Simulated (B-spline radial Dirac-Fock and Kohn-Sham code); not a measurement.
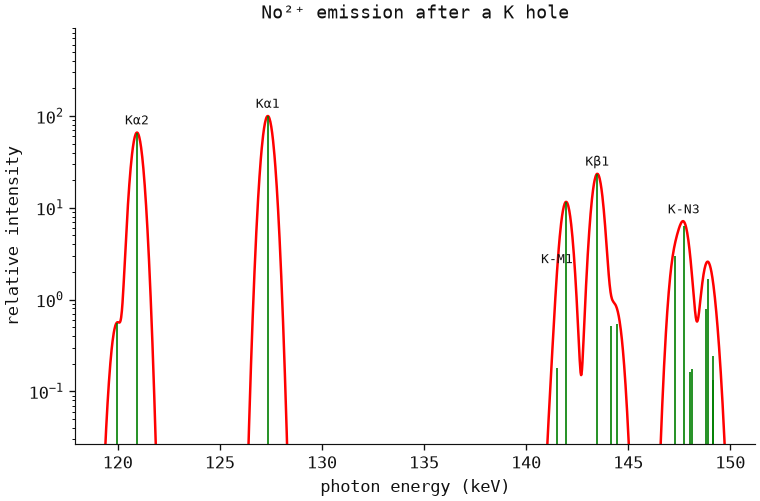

X-ray emission lines that fill a K (1s) hole, broadened by a Gaussian of 550 eV full width, as by a silicon detector, on a logarithmic intensity axis. It refers to the ion No²⁺. Level of theory: independent-particle rates on relativistic LDA orbitals of the hole state (multipoles to L = 3), energies from Dirac–Fock ΔSCF; calculated with a B-spline radial code.

Which line is the strongest, where is it and what share of the photons does it carry?

Answer. K-L3 (Kα1) at 127.35 keV, 46.4 % of the radiative decays.
